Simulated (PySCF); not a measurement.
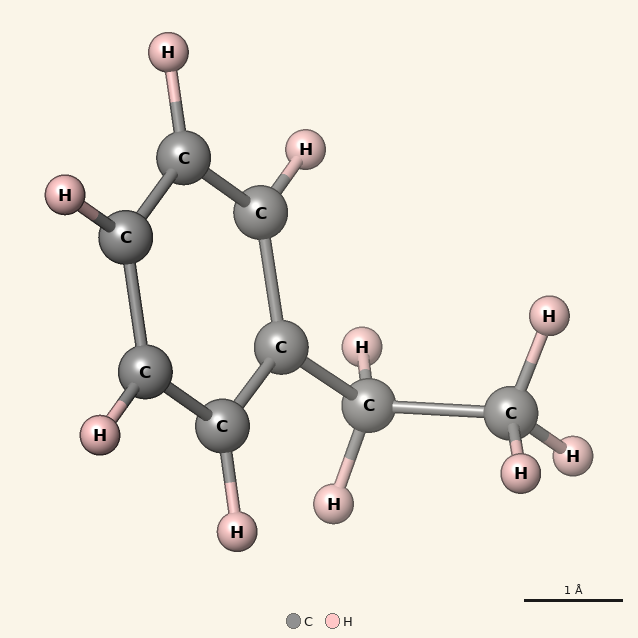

Depth is shown by fading: the farther an atom, the more it takes the colour of the background. The computed structure is the end point of a PBE0-D3(BJ)/def2-SVP optimisation. No frequency run is at hand to confirm it as a minimum. Masses are those of the most abundant isotopes; constants are for the rigid equilibrium geometry.

### Classify the rotor and give the rotational constants (cm⁻¹).

An asymmetric top (Cs): A = 0.151, B = 0.0489, C = 0.0406 cm⁻¹. Ray's parameter κ is −0.85, nearer the prolate limit.

Cost: the PBE0-D3(BJ)/def2-SVP geometry optimisation behind this (18 atoms in its input) needed 57 s of wall time on one thread (processor not recorded).
